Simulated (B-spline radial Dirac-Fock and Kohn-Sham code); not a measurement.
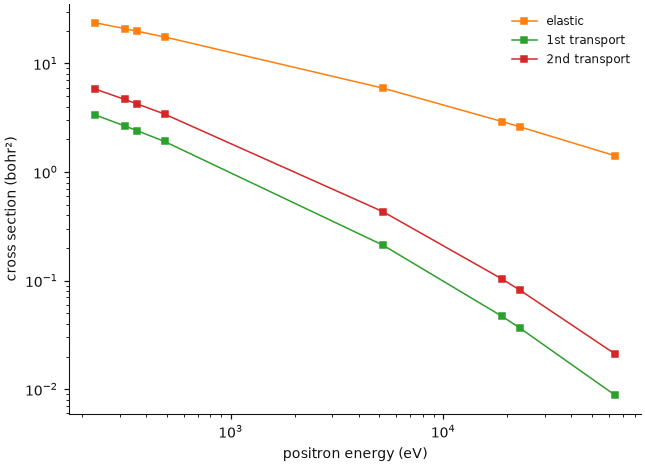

Integrated elastic and transport cross sections for positrons against energy. It refers to neutral curium. Computed with a B-spline radial code: Dirac partial waves in the static Dirac–Fock field, no polarisation or annihilation.

What are the elastic and first transport cross sections at 23.0 keV?

Answer. 2.60 and 0.0364 bohr².

Why does the transport cross section fall faster?

Answer. It weights each event by 1 − cos θ, and fast positrons are deflected by small angles: at 64.5 keV it is 160 times smaller than the elastic one.
